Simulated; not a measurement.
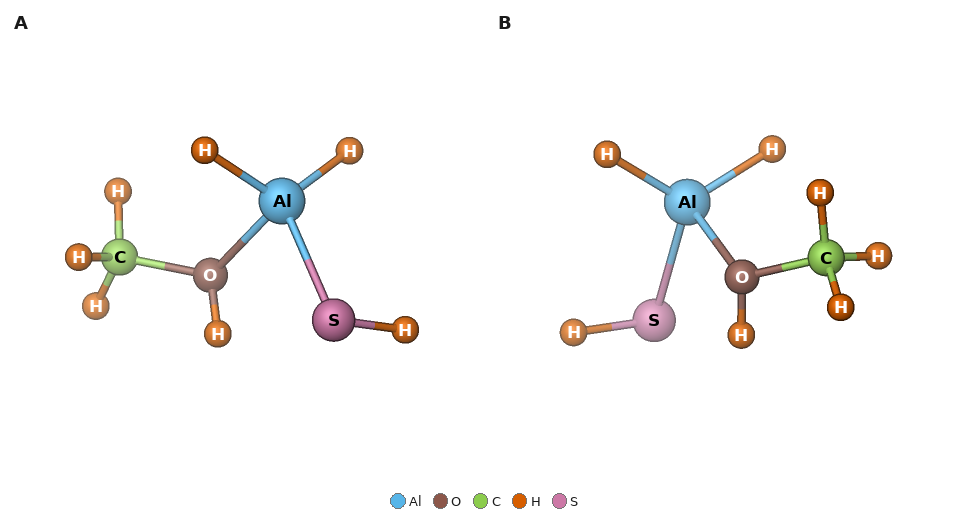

Depth is shown by fading: the farther an atom, the more it takes the colour of the background. Computed geometry: PBE0-D4/def2-TZVP optimisation.

Question: Can A be turned into B by a rotation alone?

Answer: Yes. They are the same structure, CH7AlOS, seen from two directions: a rotation takes one into the other. The geometry is chiral (C1), so its mirror image would differ.

The PBE0-D4/def2-TZVP run behind this (11 atoms in its input) took 19 s of wall time on 4 threads (processor not recorded). The program was a development build.
